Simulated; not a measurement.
# Liquid antimony from first principles

134 atoms of antimony, liquid at about 910 K and 6.53 g/cm³, followed by molecular dynamics with forces from PBE. The left panel shows the mean square of the distance that atoms have moved after a given time, the right one g(r), the number of pairs at each distance against that of a uniform spread, up to 8.0 Å.

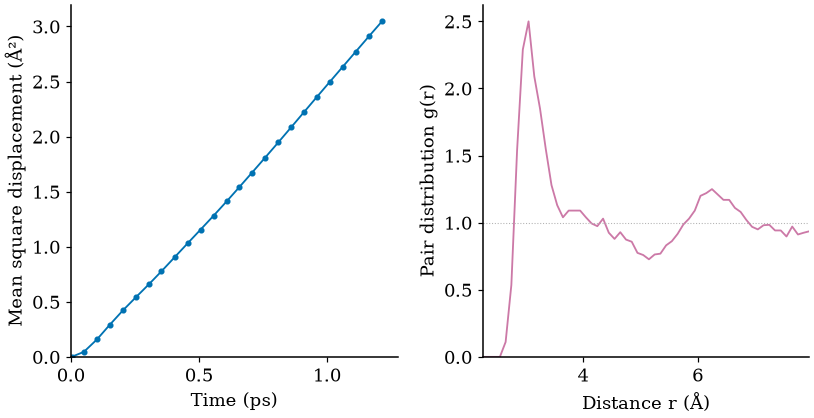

Sb reaches 3.0 Å² after 1.2 ps. The slope of the second half, divided by six, gives a diffusion coefficient of about 5 × 10⁻⁵ cm²/s; a run this short in a cell this small gives such values only roughly. The first peak of g(r), at about 3.0 Å, is the distance to the nearest neighbours.

Unless a measurement is named, the values are calculated.

Measured cost: 13 min on 1 × NVIDIA GB200 with 32 threads of Arm Neoverse V2, shared host (dynamics of 810 steps, PBE, Sb, 134 atoms, k-mesh 1×1×1, cutoff 420 eV).
